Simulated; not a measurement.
# Sn2Pd: one candidate structure, part 3 of 4

Where does Sn2Pd go from the start given, cadmium chloride type (R-3m, No. 166)?

DFT PBE, scalar-relativistic, plane waves, PAW. The steps go on from the part before.

## 4. Full relaxation

Input file input.yaml:

```yaml
crystal:
  lattice:
    - [1.8175469857, 1.0493612415, 6.1962721689]
    - [-1.8175469857, 1.0493612415, 6.1962721689]
    - [0.0, -2.098722483, 6.1962721689]
  atoms:
    - { symbol: Sn, position: [0.7647170324, 0.7647170324, 0.7647170324] }
    - { symbol: Sn, position: [0.2352829676, 0.2352829676, 0.2352829676] }
    - { symbol: Pd, position: [0.0, 0.0, 0.0] }
basis:
  ecutwfc: 420
kpoints:
  mp_grid: { grid: [12, 12, 12] }
hamiltonian:
  xc: pbe
scf:
  occupations: { method: gaussian, width: 0.1 }
output:
  forces: true
  stress: true
  eigenvalues: true
relax:
  adjacent_minimum: "off"
  f_tol: 0.01
  max_steps: 80
  cell: { stress_tol: 0.05 }
```

On the command line:

```
$ dft run input.yaml --threads 1 --pin off --max-ram 2560MiB --backend cpu --events-out ev --progress --plain --runs-dir out
```

The log of the run:

```text
Warning: RAYON_NUM_THREADS=1 ignored (pool sized by the plan → 1); use --threads N
basis.fft_grid_basis auto: the FFT boxes are laid along the combinations [[1, 0, -1], [0, 1, -1], [0, 0, 1]] of the cell's own vectors, 3.635, 3.635 and 6.542 Å long. The dense box has 25×25×45 points. Along the cell's own vectors, as sized, it would have 45×45×45, 3.24 times as many. Of the 12 symmetry operations that the crystal satisfies within crystal.symmetry.tolerance (time reversal apart; of a slab, those that keep its plane) the dense box along the cell's own vectors carries 12, and the one as laid loses 8 of those. basis.fft_grid_basis: typed keeps the cell's own vectors: state it where this run's energies or levels are differenced outside the engine with another run's, or held beside a run that keeps those vectors.
Engine: dft, x86_64-unknown-linux-gnu
Pseudopotentials: kind: paw
Pseudopotential: Sn, paw, valence charge 14, recommended cutoff 420 eV (normal), Sn.paw
Pseudopotential: Pd, paw, valence charge 18, recommended cutoff 420 eV (normal), Pd.paw
Functional definition: PBE
  parameter kappa = 0.804
  parameter beta = 0.06672455060314922
  exchange = pbe_x(kappa = kappa, mu = beta*pi^2/3)
  correlation = pbe_c(beta = beta)
Crystal: 3 atoms, lattice volume = 70.908 Å³
Basis set: ecut = 420 eV, 1371 PW (Γ), FFT grids on a1−a3, a2−a3, a3, exchange–correlation on 50×50×90 points (8 copies of the dense FFT grid, shifted against one another)
Bands: 28, of which v1, the nominal top of the filled ones, is band 23 counted from 1 (22 counted from 0)
Symmetry: 12 space group operations
Space group: R-3m (ITA 166), of the structure as read, at distance tolerance 4.1e-5 Å
k-points: 189 of 1728
Non-local potential: Sn, projectors of the file, l = 0: 2, l = 1: 2, l = 2: 2, l = 3: 2
Non-local potential: Pd, projectors of the file, l = 0: 2, l = 1: 2, l = 2: 2, l = 3: 1
PAW form: soft (Blöchl's): semilocal exchange-correlation on the pseudo side does not see the compensation charge
PAW one-centre angular grid: Sn, 590 points (default); XC on 64 Gauss nodes
PAW one-centre angular grid: Pd, 590 points (default); XC on 64 Gauss nodes
Initial density: superposition of atomic densities (neutral atoms: chi_scale 0, normalization atom), corrected by the library's trained network
Initial wavefunctions: pseudopotential atomic-orbital guess
Functional: x = pbe(κ = 0.804, μ = 0.2195149727645171), c = pbe(β = 0.06672455060314922)
SCF iter   1: F=—  HF=-19021.817206 eV  |F-HF|=—  |Δ(HF+E_count)|=         —  Δρ=1.34e-3  dr2=1.22e-3  ethr=1.77e-3  ⟨swp⟩=6.3  Hψ=23244  notcnv=0
preconditioner: auto → Kerker (q_TF=auto, 2.538 Å⁻¹)  [metal: Δε(μ)=0.019 eV  Ē_g=16.477 eV  σ=0.100 eV  W_gap=0.10  n_scr=22 (ndim 8)  ℏωp=27.2 eV  f_vac=0.000  D(μ)=1.52/eV (n_scr^D=2)]
SCF iter   2: F=—  HF=-19021.817700 eV  |F-HF|=—  |Δ(HF+E_count)|=   4.94e-4  Δρ=7.52e-4  dr2=3.14e-4  ethr=2.65e-6  ⟨swp⟩=3.7  Hψ=11824  notcnv=0
SCF iter   3: F=—  HF=-19021.817932 eV  |F-HF|=—  |Δ(HF+E_count)|=   2.32e-4  Δρ=3.98e-4  dr2=1.49e-4  ethr=6.82e-7  ⟨swp⟩=2.0  Hψ=6800  notcnv=0
SCF iter   4: F=—  HF=-19021.817953 eV  |F-HF|=—  |Δ(HF+E_count)|=   2.14e-5  Δρ=8.94e-5  dr2=1.03e-5  ethr=3.25e-7  ⟨swp⟩=2.0  Hψ=6676  notcnv=0
SCF iter   5: F=—  HF=-19021.817954 eV  |F-HF|=—  |Δ(HF+E_count)|=   7.22e-7  Δρ=4.42e-5  dr2=2.13e-6  ethr=2.23e-8  ⟨swp⟩=2.0  Hψ=6557  notcnv=0
SCF iter   6: F=—  HF=-19021.817954 eV  |F-HF|=—  |Δ(HF+E_count)|=   4.83e-7  Δρ=1.11e-5  dr2=1.93e-7  ethr=4.62e-9  ⟨swp⟩=2.0  Hψ=6731  notcnv=0
SCF iter   7: F=-19021.817954 eV  HF=-19021.817954 eV  |F-HF|=1.75e-8  |Δ(HF+E_count)|=   2.65e-9  Δρ=3.88e-6  dr2=2.48e-8  ethr=2.17e-10  ⟨swp⟩=7.3  Hψ=22009  notcnv=0
SCF 1 converged in 7 iterations: F = -19021.817954 eV  dr2 = 2.48e-8
relax step   1: F+E_penalty+E_count = -19021.81795423 eV  Δ(F+E_penalty+E_count) = +0.000e0 eV  max|allowed force component| = 7.957e-2 eV/Å  Δτ_max = 0.0000 Å  P = -0.013 GPa  Ω = 70.908 Å³  (7 SCF iters, dr2 threshold 1.00e-7 eV, accepted)
Crystal: 3 atoms, lattice volume = 71.059 Å³
Initial density: handed on by an earlier stage of this run
Initial wavefunctions: those handed on with the density
iter 1 solved again at ethr=4.31e-6 eV; its pass at ethr=3.10e-3 eV (dr2=1.98e-3 eV) is discarded
SCF iter   1: F=—  HF=-19021.825794 eV  |F-HF|=—  |Δ(HF+E_count)|=         —  Δρ=1.54e-3  dr2=1.94e-3  ethr=4.31e-6  ⟨swp⟩=2.1  Hψ=29085  notcnv=0
preconditioner: auto → Kerker (q_TF=auto, 2.538 Å⁻¹)  [metal: Δε(μ)=0.005 eV  Ē_g=16.474 eV  σ=0.100 eV  W_gap=0.03  n_scr=22 (ndim 8)  ℏωp=27.2 eV  f_vac=0.000  D(μ)=2.02/eV (n_scr^D=16)]
SCF iter   2: F=—  HF=-19021.825568 eV  |F-HF|=—  |Δ(HF+E_count)|=   2.25e-4  Δρ=8.91e-4  dr2=8.52e-4  ethr=4.23e-6  ⟨swp⟩=1.0  Hψ=5292  notcnv=0
SCF iter   3: F=—  HF=-19021.825457 eV  |F-HF|=—  |Δ(HF+E_count)|=   1.12e-4  Δρ=1.78e-4  dr2=7.49e-5  ethr=1.85e-6  ⟨swp⟩=2.0  Hψ=6567  notcnv=0
SCF iter   4: F=—  HF=-19021.825453 eV  |F-HF|=—  |Δ(HF+E_count)|=   3.33e-6  Δρ=9.57e-5  dr2=1.44e-5  ethr=1.63e-7  ⟨swp⟩=2.1  Hψ=6842  notcnv=0
SCF iter   5: F=—  HF=-19021.825452 eV  |F-HF|=—  |Δ(HF+E_count)|=   1.14e-6  Δρ=8.22e-5  dr2=5.83e-6  ethr=3.13e-8  ⟨swp⟩=2.0  Hψ=6523  notcnv=0
SCF iter   6: F=—  HF=-19021.825451 eV  |F-HF|=—  |Δ(HF+E_count)|=   1.03e-6  Δρ=1.99e-5  dr2=4.38e-7  ethr=1.27e-8  ⟨swp⟩=2.0  Hψ=6516  notcnv=0
SCF iter   7: F=-19021.825451 eV  HF=-19021.825451 eV  |F-HF|=5.02e-10  |Δ(HF+E_count)|=   2.00e-8  Δρ=4.28e-6  dr2=1.57e-8  ethr=6.52e-10  ⟨swp⟩=5.1  Hψ=18438  notcnv=0
SCF 2 converged in 7 iterations: F = -19021.825451 eV  dr2 = 1.57e-8
relax step   2: F+E_penalty+E_count = -19021.82545102 eV  Δ(F+E_penalty+E_count) = -7.497e-3 eV  max|allowed force component| = 1.072e-1 eV/Å  Δτ_max = 0.0268 Å  P = +0.030 GPa  Ω = 71.059 Å³  energy of the carried Pulay correction = -4.774e-5 eV  (7 SCF iters, dr2 threshold 3.00e-7 eV, accepted)
Crystal: 3 atoms, lattice volume = 70.002 Å³
Basis set: ecut = 420 eV, 1347 PW (Γ), FFT grids on a1−a3, a2−a3, a3, exchange–correlation on 50×50×90 points (8 copies of the dense FFT grid, shifted against one another)
iter 1 solved again at ethr=2.13e-5 eV; its pass at ethr=3.10e-3 eV (dr2=9.82e-3 eV) is discarded
SCF iter   1: F=—  HF=-19021.833570 eV  |F-HF|=—  |Δ(HF+E_count)|=         —  Δρ=2.46e-3  dr2=9.63e-3  ethr=2.13e-5  ⟨swp⟩=1.9  Hψ=28317  notcnv=0
preconditioner: auto → Kerker (q_TF=auto, 2.544 Å⁻¹)  [metal: Δε(μ)=0.013 eV  Ē_g=16.512 eV  σ=0.100 eV  W_gap=0.07  n_scr=22 (ndim 8)  ℏωp=27.4 eV  f_vac=0.000  D(μ)=2.08/eV (n_scr^D=16)]
SCF iter   2: F=—  HF=-19021.832456 eV  |F-HF|=—  |Δ(HF+E_count)|=   1.11e-3  Δρ=1.23e-3  dr2=1.18e-3  ethr=2.09e-5  ⟨swp⟩=1.7  Hψ=5562  notcnv=0
SCF iter   3: F=—  HF=-19021.832330 eV  |F-HF|=—  |Δ(HF+E_count)|=   1.26e-4  Δρ=5.87e-4  dr2=5.47e-4  ethr=2.57e-6  ⟨swp⟩=1.2  Hψ=5849  notcnv=0
SCF iter   4: F=—  HF=-19021.832261 eV  |F-HF|=—  |Δ(HF+E_count)|=   6.83e-5  Δρ=1.18e-4  dr2=1.94e-5  ethr=1.19e-6  ⟨swp⟩=1.9  Hψ=5714  notcnv=0
SCF iter   5: F=—  HF=-19021.832270 eV  |F-HF|=—  |Δ(HF+E_count)|=   8.72e-6  Δρ=4.07e-5  dr2=2.11e-6  ethr=4.22e-8  ⟨swp⟩=2.0  Hψ=6271  notcnv=0
SCF iter   6: F=—  HF=-19021.832270 eV  |F-HF|=—  |Δ(HF+E_count)|=   1.67e-7  Δρ=2.17e-5  dr2=6.23e-7  ethr=6.52e-10  ⟨swp⟩=6.3  Hψ=23254  notcnv=0
SCF iter   7: F=-19021.832270 eV  HF=-19021.832270 eV  |F-HF|=2.03e-9  |Δ(HF+E_count)|=   5.67e-8  Δρ=4.06e-6  dr2=9.73e-9  ethr=6.52e-10  ⟨swp⟩=5.1  Hψ=18213  notcnv=0
SCF 3 converged in 7 iterations: F = -19021.832270 eV  dr2 = 9.73e-9
relax step   3: F+E_penalty+E_count = -19021.83226971 eV  Δ(F+E_penalty+E_count) = -6.819e-3 eV  max|allowed force component| = 6.715e-2 eV/Å  Δτ_max = 0.0150 Å  P = +0.334 GPa  Ω = 70.002 Å³  energy of the carried Pulay correction = +2.871e-4 eV  (7 SCF iters, dr2 threshold 3.00e-7 eV, accepted)
Crystal: 3 atoms, lattice volume = 70.397 Å³
iter 1 solved again at ethr=2.93e-6 eV; its pass at ethr=3.10e-3 eV (dr2=1.35e-3 eV) is discarded
SCF iter   1: F=—  HF=-19021.832609 eV  |F-HF|=—  |Δ(HF+E_count)|=         —  Δρ=1.54e-3  dr2=1.59e-3  ethr=2.93e-6  ⟨swp⟩=2.0  Hψ=30969  notcnv=0
preconditioner: auto → Kerker (q_TF=auto, 2.542 Å⁻¹)  [metal: Δε(μ)=0.011 eV  Ē_g=16.472 eV  σ=0.100 eV  W_gap=0.06  n_scr=22 (ndim 8)  ℏωp=27.3 eV  f_vac=0.000  D(μ)=2.05/eV (n_scr^D=16)]
SCF iter   2: F=—  HF=-19021.832421 eV  |F-HF|=—  |Δ(HF+E_count)|=   1.88e-4  Δρ=7.59e-4  dr2=2.01e-4  ethr=2.93e-6  ⟨swp⟩=2.0  Hψ=6471  notcnv=0
SCF iter   3: F=—  HF=-19021.832423 eV  |F-HF|=—  |Δ(HF+E_count)|=   1.84e-6  Δρ=4.01e-4  dr2=6.83e-5  ethr=4.36e-7  ⟨swp⟩=2.0  Hψ=6823  notcnv=0
SCF iter   4: F=—  HF=-19021.832430 eV  |F-HF|=—  |Δ(HF+E_count)|=   6.35e-6  Δρ=6.32e-5  dr2=4.13e-6  ethr=1.48e-7  ⟨swp⟩=1.9  Hψ=7685  notcnv=0
SCF iter   5: F=—  HF=-19021.832430 eV  |F-HF|=—  |Δ(HF+E_count)|=   7.75e-8  Δρ=1.86e-5  dr2=5.46e-7  ethr=8.98e-9  ⟨swp⟩=2.3  Hψ=8653  notcnv=0
SCF iter   6: F=-19021.832430 eV  HF=-19021.832430 eV  |F-HF|=1.54e-8  |Δ(HF+E_count)|=   6.84e-8  Δρ=6.11e-6  dr2=4.07e-8  ethr=6.52e-10  ⟨swp⟩=5.3  Hψ=19007  notcnv=0
SCF 4 converged in 6 iterations: F = -19021.832430 eV  dr2 = 4.07e-8
relax step   4: F+E_penalty+E_count = -19021.83242959 eV  Δ(F+E_penalty+E_count) = -1.599e-4 eV  max|allowed force component| = 7.521e-2 eV/Å  Δτ_max = 0.0133 Å  P = -0.672 GPa  Ω = 70.397 Å³  energy of the carried Pulay correction = +1.613e-4 eV  (6 SCF iters, dr2 threshold 3.00e-7 eV, accepted)
Crystal: 3 atoms, lattice volume = 69.788 Å³
Basis set: ecut = 420 eV, 1341 PW (Γ), FFT grids on a1−a3, a2−a3, a3, exchange–correlation on 50×50×90 points (8 copies of the dense FFT grid, shifted against one another)
iter 1 solved again at ethr=5.33e-6 eV; its pass at ethr=3.10e-3 eV (dr2=2.45e-3 eV) is discarded
SCF iter   1: F=—  HF=-19021.834607 eV  |F-HF|=—  |Δ(HF+E_count)|=         —  Δρ=1.31e-3  dr2=2.72e-3  ethr=5.33e-6  ⟨swp⟩=2.0  Hψ=26227  notcnv=0
preconditioner: auto → Kerker (q_TF=auto, 2.545 Å⁻¹)  [metal: Δε(μ)=0.016 eV  Ē_g=16.512 eV  σ=0.100 eV  W_gap=0.09  n_scr=22 (ndim 8)  ℏωp=27.4 eV  f_vac=0.000  D(μ)=2.01/eV (n_scr^D=16)]
SCF iter   2: F=—  HF=-19021.834253 eV  |F-HF|=—  |Δ(HF+E_count)|=   3.53e-4  Δρ=5.28e-4  dr2=1.43e-4  ethr=5.33e-6  ⟨swp⟩=2.0  Hψ=6377  notcnv=0
SCF iter   3: F=—  HF=-19021.834236 eV  |F-HF|=—  |Δ(HF+E_count)|=   1.70e-5  Δρ=2.19e-4  dr2=7.93e-5  ethr=3.11e-7  ⟨swp⟩=2.0  Hψ=9214  notcnv=0
SCF iter   4: F=—  HF=-19021.834226 eV  |F-HF|=—  |Δ(HF+E_count)|=   1.07e-5  Δρ=9.99e-5  dr2=1.94e-5  ethr=1.72e-7  ⟨swp⟩=1.2  Hψ=5328  notcnv=0
SCF iter   5: F=—  HF=-19021.834222 eV  |F-HF|=—  |Δ(HF+E_count)|=   3.51e-6  Δρ=1.99e-5  dr2=1.69e-6  ethr=4.22e-8  ⟨swp⟩=1.9  Hψ=5919  notcnv=0
SCF iter   6: F=-19021.834222 eV  HF=-19021.834222 eV  |F-HF|=1.82e-8  |Δ(HF+E_count)|=   2.29e-7  Δρ=3.91e-6  dr2=3.26e-8  ethr=6.52e-10  ⟨swp⟩=6.2  Hψ=22155  notcnv=0
SCF 5 converged in 6 iterations: F = -19021.834222 eV  dr2 = 3.26e-8
relax step   5: F+E_penalty+E_count = -19021.83422179 eV  Δ(F+E_penalty+E_count) = -1.792e-3 eV  max|allowed force component| = 1.561e-2 eV/Å  Δτ_max = 0.0032 Å  P = -0.011 GPa  Ω = 69.788 Å³  energy of the carried Pulay correction = +3.556e-4 eV  (6 SCF iters, dr2 threshold 3.00e-7 eV, accepted)
Crystal: 3 atoms, lattice volume = 69.796 Å³
iter 1 solved again at ethr=5.05e-8 eV; its pass at ethr=3.10e-3 eV (dr2=2.32e-5 eV) is discarded
SCF iter   1: F=—  HF=-19021.834282 eV  |F-HF|=—  |Δ(HF+E_count)|=         —  Δρ=1.28e-4  dr2=1.65e-5  ethr=5.05e-8  ⟨swp⟩=3.0  Hψ=27482  notcnv=0
preconditioner: auto → Kerker (q_TF=auto, 2.545 Å⁻¹)  [metal: Δε(μ)=0.002 eV  Ē_g=16.515 eV  σ=0.100 eV  W_gap=0.01  n_scr=22 (ndim 8)  ℏωp=27.4 eV  f_vac=0.000  D(μ)=1.99/eV (n_scr^D=16)]
SCF iter   2: F=—  HF=-19021.834285 eV  |F-HF|=—  |Δ(HF+E_count)|=   3.82e-6  Δρ=7.41e-5  dr2=7.00e-6  ethr=3.59e-8  ⟨swp⟩=1.0  Hψ=5292  notcnv=0
SCF iter   3: F=—  HF=-19021.834284 eV  |F-HF|=—  |Δ(HF+E_count)|=   1.83e-6  Δρ=1.60e-5  dr2=9.16e-7  ethr=1.52e-8  ⟨swp⟩=1.5  Hψ=5455  notcnv=0
SCF iter   4: F=—  HF=-19021.834284 eV  |F-HF|=—  |Δ(HF+E_count)|=   1.36e-7  Δρ=1.01e-5  dr2=9.38e-8  ethr=1.99e-9  ⟨swp⟩=1.9  Hψ=5765  notcnv=0
SCF iter   5: F=—  HF=-19021.834284 eV  |F-HF|=—  |Δ(HF+E_count)|=   8.16e-9  Δρ=9.18e-6  dr2=8.80e-8  ethr=2.04e-10  ⟨swp⟩=2.0  Hψ=9440  notcnv=0
SCF iter   6: F=-19021.834284 eV  HF=-19021.834284 eV  |F-HF|=1.08e-9  |Δ(HF+E_count)|=   1.19e-8  Δρ=1.70e-6  dr2=3.05e-9  ethr=3.31e-11  ⟨swp⟩=3.8  Hψ=19424  notcnv=0
SCF 6 converged in 6 iterations: F = -19021.834284 eV  dr2 = 3.05e-9
relax step   6: F+E_penalty+E_count = -19021.83428350 eV  Δ(F+E_penalty+E_count) = -6.171e-5 eV  max|allowed force component| = 2.726e-3 eV/Å  Δτ_max = 0.0023 Å  P = +0.006 GPa  Ω = 69.796 Å³  energy of the carried Pulay correction = +3.529e-4 eV  (6 SCF iters, dr2 threshold 1.52e-8 eV, accepted)
Basis set: ecut = 420 eV, 1347 PW (Γ), FFT grids on a1−a3, a2−a3, a3, exchange–correlation on 48×48×96 points (8 copies of the dense FFT grid, shifted against one another)
Initial wavefunctions: pseudopotential atomic-orbital guess (no wavefunctions were taken with the density)
iter 1 solved again at ethr=3.97e-8 eV; its pass at ethr=3.10e-3 eV (dr2=1.83e-5 eV) is discarded
SCF iter   1: F=—  HF=-19021.834051 eV  |F-HF|=—  |Δ(HF+E_count)|=         —  Δρ=1.54e-4  dr2=1.28e-6  ethr=3.97e-8  ⟨swp⟩=4.0  Hψ=36764  notcnv=0
preconditioner: auto → Kerker (q_TF=auto, 2.545 Å⁻¹)  [metal: Δε(μ)=0.003 eV  Ē_g=16.515 eV  σ=0.100 eV  W_gap=0.02  n_scr=22 (ndim 8)  ℏωp=27.4 eV  f_vac=0.000  D(μ)=1.99/eV (n_scr^D=16)]
SCF iter   2: F=—  HF=-19021.834090 eV  |F-HF|=—  |Δ(HF+E_count)|=   3.93e-5  Δρ=7.75e-5  dr2=3.51e-7  ethr=2.78e-9  ⟨swp⟩=2.0  Hψ=9235  notcnv=0
SCF iter   3: F=—  HF=-19021.834104 eV  |F-HF|=—  |Δ(HF+E_count)|=   1.36e-5  Δρ=1.34e-5  dr2=9.79e-8  ethr=7.62e-10  ⟨swp⟩=2.0  Hψ=9427  notcnv=0
SCF iter   4: F=—  HF=-19021.834104 eV  |F-HF|=—  |Δ(HF+E_count)|=   1.13e-7  Δρ=3.09e-6  dr2=1.37e-9  ethr=2.13e-10  ⟨swp⟩=2.0  Hψ=6400  notcnv=0
SCF iter   5: F=—  HF=-19021.834104 eV  |F-HF|=—  |Δ(HF+E_count)|=   9.16e-9  Δρ=2.28e-7  dr2=3.73e-11  ethr=2.97e-12  ⟨swp⟩=2.0  Hψ=9447  notcnv=0
SCF iter   6: F=-19021.834104 eV  HF=-19021.834104 eV  |F-HF|=3.64e-12  |Δ(HF+E_count)|=  2.55e-11  Δρ=8.97e-8  dr2=1.57e-11  ethr=1.00e-12  ⟨swp⟩=6.1  Hψ=22152  notcnv=0
SCF 7 converged in 6 iterations: F = -19021.834104 eV  dr2 = 1.57e-11
relax step   7: F+E_penalty+E_count = -19021.83410426 eV  Δ(F+E_penalty+E_count) = +1.792e-4 eV  max|allowed force component| = 2.900e-3 eV/Å  Δτ_max = 0.0000 Å  P = +0.004 GPa  Ω = 69.796 Å³  stress off target by 2.78e-2 GPa  SCF on the basis re-selected at this cell (its energy is not comparable with the rows above)  (6 SCF iters)
basis re-selected at this cell: Δ(F+E_penalty+E_count) = +1.792e-4 eV, ΔP = -0.002 GPa vs the last step (what re-selecting the basis moved, of the pressure what is left beyond the Pulay correction that the steps carried, after the strain that the cell walked since its last selection, with what the two solves' SCF thresholds leave and, on support functions, any second-order correction that the steps lacked; it is no measure of the basis error at this ecutwfc). The dense FFT grid was sized anew with the basis: this SCF ran on 24×24×48 points, the steps before it on 25×25×45, so part of this shift can come from that change (see relax.cell in the input reference). This SCF's stress stands 2.78e-2 GPa from its target on what of the cell is left free (relax.cell.stress_tol is 5.00e-2 GPa) and its largest allowed force component is 2.90e-3 eV/Å (relax.f_tol is 1.00e-2 eV/Å): within both
SCF converged after 6 iterations
Free energy (F): -19021.834104 eV
Harris-Foulkes:  -19021.834104 eV  (|F-HF|=3.64e-12)
Internal energy: -19021.824155 eV  (E = F + TS)
E sigma→0 (E₀):  -19021.829130 eV
Entropy (-TS):   -0.009949 eV (-3.316 meV/atom)
Fermi energy:    12.641905 eV
--- Per-component energies (eV) ---
  E_band       = -386.204969
  E_kinetic    = 887.965423
  E_local      = -4306.509761  (includes V_loc(G=0)·N_el)
  E_nonlocal   = 152.717749
  E_hartree    = 2161.875915
  E_xc         = -934.097539
  E_vxc        = -403.964823  (∫ρ·V_xc dr)
  E_paw        = -12022.955845  (= ΣΔE_a)
  E_vpaw       = -1040.165452  (= ΣTr[D̂ρ^β])
  E_aug_tail   = 0.000197  (compensation charges beyond the density's cutoff)
  E_ewald      = -4960.820295
  E_smearing   = -0.009949  (= −TS)
  E_closure    = -0.000000  (closes the sum)
  Σ components = -19021.834104   (vs F -19021.834104, Δ=0.00e0)
--- Forces (eV/Å), atoms counted from 1 ---
  atom   1  Sn    -0.00000000     0.00000000    -0.00290001
  atom   2  Sn     0.00000000    -0.00000000     0.00290001
  atom   3  Pd     0.00000000     0.00000000    -0.00000000
  max |Σ_I F_I| component: 9.25e-18 eV/Å
--- Stress (GPa, compression-positive) ---
       -0.008142      -0.000000      -0.000000
       -0.000000      -0.008142      -0.000000
       -0.000000      -0.000000       0.027837
  P = ⅓ Tr σ = 0.0039 GPa (0.039 kbar)
--- Band table (eV; the first three rows and the last of 189) ---
  k-point 0: bands = ["-71.8440", "-37.7035", "-37.5424", "-37.5424", "-8.8586", "-8.8586", "-8.8527", "-8.8527", "-8.8170", "-8.8158", "-8.8029", "-8.8029", "-8.7378", "-8.7378", "2.0701", "4.8661", "7.3670", "9.5289", "9.5289", "9.7660", "9.9530", "9.9530", "16.5303", "18.3762", "18.3762", "18.6260", "18.6260", "20.3805"]
  k-point 1: bands = ["-71.8439", "-37.7034", "-37.5436", "-37.5427", "-8.8607", "-8.8539", "-8.8524", "-8.8464", "-8.8143", "-8.8127", "-8.8040", "-8.8024", "-8.7411", "-8.7378", "2.1891", "4.9272", "7.5073", "9.4954", "9.5609", "9.7915", "9.9316", "9.9501", "16.4043", "17.3426", "17.8664", "17.9187", "18.4803", "20.2889"]
  k-point 2: bands = ["-71.8438", "-37.7030", "-37.5468", "-37.5435", "-8.8677", "-8.8562", "-8.8354", "-8.8301", "-8.8159", "-8.8063", "-8.8053", "-8.7921", "-8.7486", "-8.7378", "2.5439", "5.1148", "7.8853", "9.4200", "9.6126", "9.8010", "9.9486", "9.9834", "14.8539", "16.2726", "17.0828", "17.1869", "17.8794", "19.7119"]
  k-point 188: bands = ["-71.8440", "-37.7035", "-37.5424", "-37.5424", "-8.8630", "-8.8630", "-8.8501", "-8.8501", "-8.8244", "-8.8081", "-8.7935", "-8.7935", "-8.7457", "-8.7457", "2.6906", "3.3701", "8.8610", "9.5404", "9.5404", "9.9545", "9.9545", "10.7395", "12.9753", "17.6292", "17.6292", "19.3862", "19.3862", "21.5309"]
--- Relaxed structure (6 steps of the walk, 6 accepted, 1 SCFs on fresh bases) ---
  F+E_penalty+E_count = -19021.83410426 eV   max|allowed force component| = 2.900e-3 eV/Å   (the final SCF, on the basis selected at the relaxed cell)
  cell:  # Å, volume = 69.7964 Å³
    - [1.7588186209356853, 1.0154544042529454, 6.513284815510284]
    - [-1.7588186209356853, 1.0154544042529454, 6.513284815510284]
    - [3.2668138411758134e-34, -2.0309088085058895, 6.513284815510284]
  atoms:
    - { symbol: Sn, position: [0.7645047564550779, 0.7645047564550779, 0.764504756455078] }
    - { symbol: Sn, position: [0.23549524354492204, 0.23549524354492204, 0.2354952435449221] }
    - { symbol: Pd, position: [-3.1106937789746806e-20, -3.110693778974704e-20, -3.1106937789746614e-20] }
```

It took 35 s on 1 thread of AMD EPYC 9R45 (Zen 5), shared host; peak memory 0.62 GiB.

The steps of the relaxation:

```
step  E - E(step 1) (eV/cell)  largest force component (eV/Å)  pressure (GPa)  volume (Å³)
   1                   0.0000                          0.0796           -0.01        70.91
   2                  -0.0075                          0.1072            0.03        71.06
   3                  -0.0143                          0.0672            0.33        70.00
   4                  -0.0145                          0.0752           -0.67        70.40
   5                  -0.0163                          0.0156           -0.01        69.79
   6                  -0.0163                          0.0027            0.01        69.80
   7                  -0.0162                          0.0029            0.00        69.80
```

Step 1 is the start. Step 7 repeats the geometry before it on a plane-wave basis chosen anew for that cell, so its energy need not be comparable with the rows above.

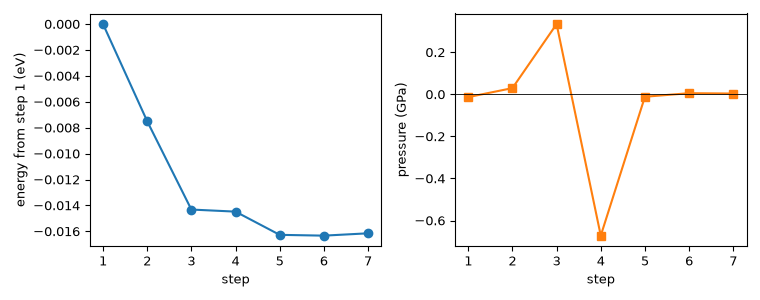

Energy and pressure along the relaxation.

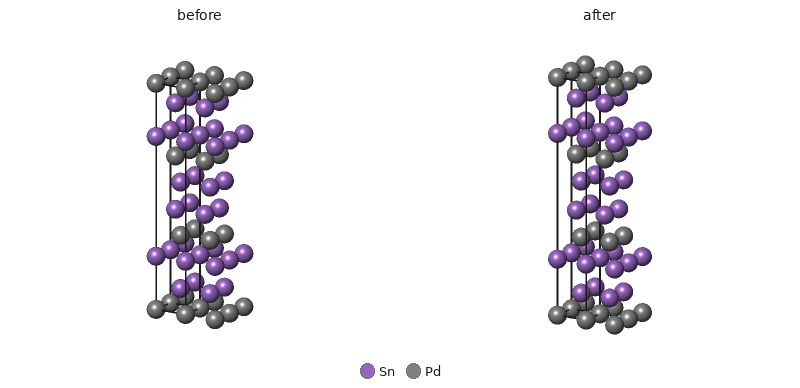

Before and after, at one scale.

Lengths and angles in the start's conventional setting:

|  | before | after | change |
| --- | --- | --- | --- |
| a (Å) | 3.635 | 3.518 | -3.2 % |
| b (Å) | 3.635 | 3.518 | -3.2 % |
| c (Å) | 18.589 | 19.540 | +5.1 % |
| volume (Å³/atom) | 23.64 | 23.27 | -1.6 % |
| shortest distance (Å) | 2.780 | 2.789 | +0.3 % |
| space group (0.01 Å) | R-3m | R-3m | same |

Forces and stress were held to the start's 12 operations: a distortion of lower symmetry was not tested.

(Part 3 of 4 ends here.)
